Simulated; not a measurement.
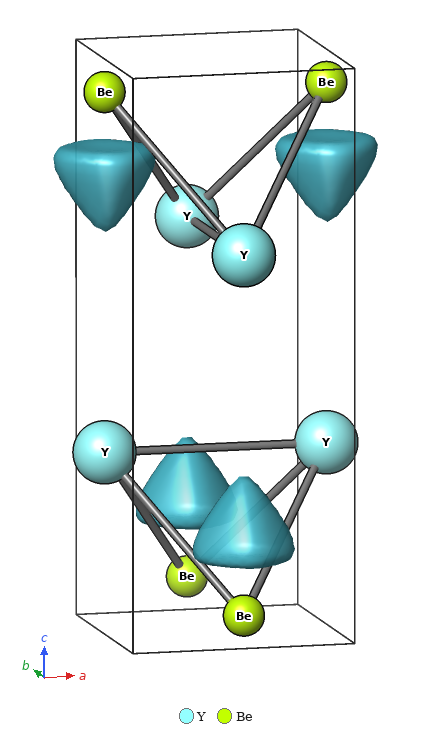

Figure 1: YBe. Isosurface of the ELF at 0.7 (cyan), seen slightly off an axis. Only the valence region is drawn (cores and ρ < 0.01 e/Å³ removed). Sticks mark near contacts.

Space group P4/nmm; a structure generated by program, which may or may not match a known phase.

Theory: DFT PBE, scalar-relativistic, plane waves, PAW.

In a PAW calculation such maps are meaningful between the atoms, not at the nuclei.

The calculation's input:

```
crystal:
  lattice:
    - [3.119623699, 0.0, 0.0]
    - [0.0, 3.119623699, 0.0]
    - [0.0, 0.0, 8.077689692]
  atoms:
    - { symbol: "Y", position: [0.5, 0.0, 0.681262873] }
    - { symbol: "Y", position: [0.0, 0.5, 0.318737127] }
    - { symbol: Be, position: [0.5, 0.0, 0.0603117977] }
    - { symbol: Be, position: [0.0, 0.5, 0.9396882023] }
basis:
  ecutwfc: 420
kpoints:
  mp_grid: { grid: [14, 14, 6] }
hamiltonian:
  xc: pbe
scf:
  occupations: { method: gaussian, width: 0.1 }
output:
  forces: true
  stress: true
  eigenvalues: true
  write_density: true
  write_potential: true
  elf: true
  volumetric_format: npy
relax:
  adjacent_minimum: "off"
  f_tol: 0.01
  max_steps: 80
  cell: { stress_tol: 0.05 }
```

Run with:

```sh
dft run input.yaml --threads 1 --pin off --max-ram 2560MiB --backend cpu --events-out ev --progress --plain --runs-dir out
```

Below, planes, directions and counts refer to the conventional cell (a = 3.14 Å, b = 3.14 Å, c = 8.00 Å, α = 90.00°, β = 90.00°, γ = 90.00°).

The fields are those of the run's last geometry, not of the input's.

What do the ELF domains correspond to?

At this value the surface marks out two pockets between the atoms, centred on no nucleus (multi-centre or interstitial), counted in one cell of 4 atoms. Regions shared between cells count once.

Values along some short contacts:
Y–Be (2.99 Å): the ELF is about 0.15 at the midpoint: no localised pair shows between them. Y–Y (3.14 Å): the ELF is about 0.05 at the midpoint (no shared electron pair shows on this line).

The PBE cell relaxation behind this (4 atoms in its input) needed 2.3 min (wall time) on one thread of Arm Neoverse N1, with a peak memory of 0.46 GiB. The host was shared with other jobs. The program was a development build.
